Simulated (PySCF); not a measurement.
## Electronic structure of C2H7F3NSi2 (SMILES C[Si](N[SiH3])C(F)(F)F) (doublet) in real space

The calculation's input:

```
{"job": {"kind": "epr", "basis": "pcH-1"}, "charge": 0, "multiplicity": 2}
C     -0.832996     1.682880     0.118902
Si    -0.620076    -0.106719     0.712926
N      0.886220    -0.787985     0.226137
Si     2.453993    -0.021719     0.233539
C     -1.912747    -1.194512    -0.290589
F     -3.192587    -0.911132     0.020153
F     -1.810478    -1.022942    -1.629486
F     -1.756297    -2.518495    -0.078544
H     -1.841007     2.046020     0.298249
H     -0.139578     2.344883     0.626642
H     -0.635497     1.743898    -0.950480
H      0.874754    -1.764133    -0.027540
H      3.430405    -1.102480     0.139467
H      2.551503     0.891980    -0.907383
H      2.539976     0.728446     1.486095
```

Run with:

```sh
OMP_NUM_THREADS=1 python probes_run.py task.json out
```

Geometry: GFN2-xTB.

All numbers below come from UKS B3LYP, pcH-1 on C F H N Si, non-relativistic, mean-field spin-orbit, GIAO in PySCF.

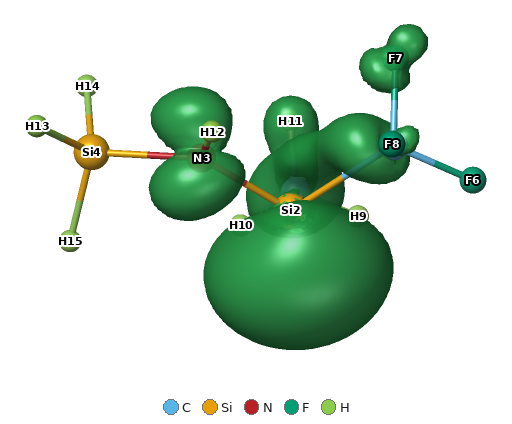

Figure 1. Isosurfaces of the spin density (α minus β) at +0.015 (green) and −0.015 e/Å³ (red), seen from one side.

Q: Which atoms carry the spin?

A: The unpaired spin (1 electron) lies mostly on Si2 (about 0.7), N3 (about 0.1) and C1 (about 0.1), in electrons by Hirshfeld's partition.

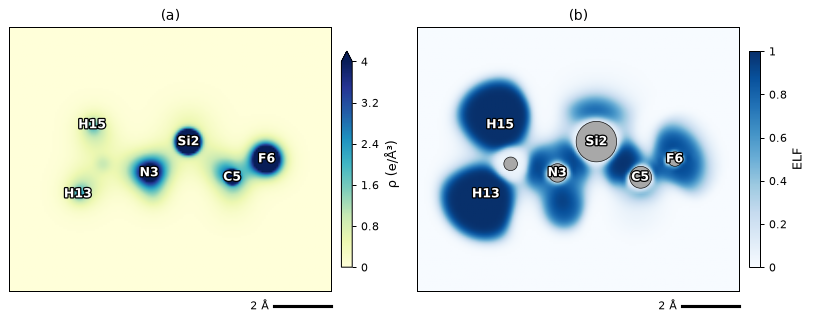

Figure 2. (a) total electron density; (b) ELF on the plane of atoms N3, Si2 and C5. Grey discs cover the atomic cores in the ELF map.

Q: What does the map show?

A: Atoms in the plane: Si, N, C, F and H.
C–F (1.35 Å): ρ at the midpoint is about 2.3 e/Å³, with its minimum of 1.9 e/Å³ about 0.5 Å from C; the ELF peaks at about 0.85 between the atoms (a shared but strongly polarised pair).
Si–N (1.72 Å): the density is about 1.1 e/Å³ at the midpoint; the ELF peaks at about 0.90 between the atoms, as expected for a polar covalent bond.
C–Si (1.97 Å): ρ at the midpoint is about 0.89 e/Å³; the ELF peaks at about 1 between the atoms (localised, covalent bonding).
The ELF also peaks beside F6, away from the bonds: non-bonding electrons, paired or unpaired.

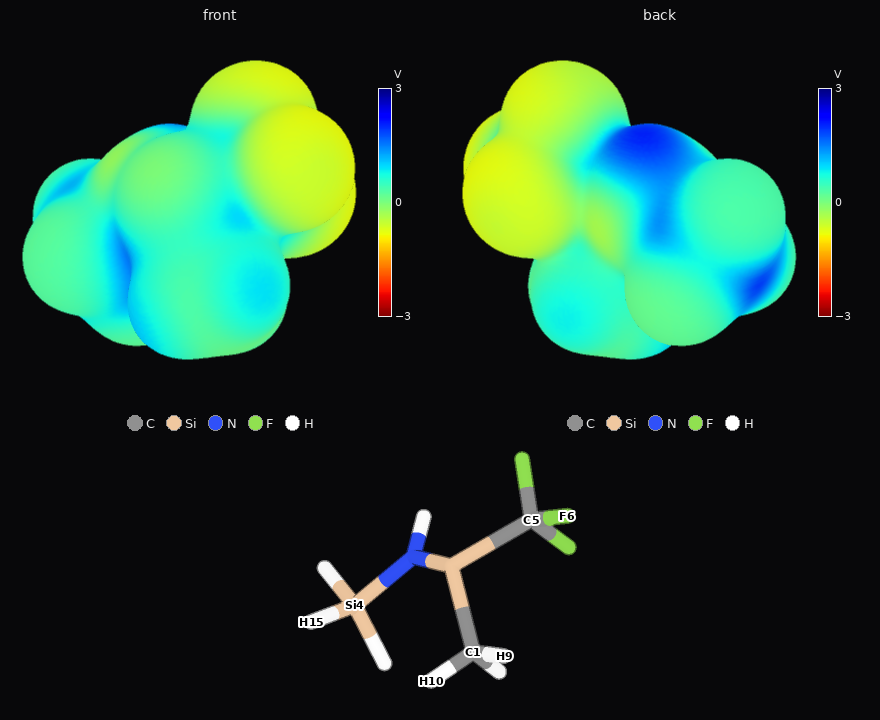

Figure 3. The molecular electrostatic potential painted on the density surface at 0.002 e/bohr³, seen from the front and from behind; red is negative and blue positive. The bare structure is drawn below in the same view.

Q: Describe the electrostatic potential map.

A: The most negative region (about −0.8 V, or −18 kcal/mol for a unit charge) lies over F6, F7 and F8, the most positive (about +2.0 V, or +46 kcal/mol for a unit charge) over H12.

The PySCF run behind this (15 atoms in its input) took 2.6 min on one thread of Arm Neoverse N1, with a peak memory of 0.99 GiB. The host was shared, so the time is rough.
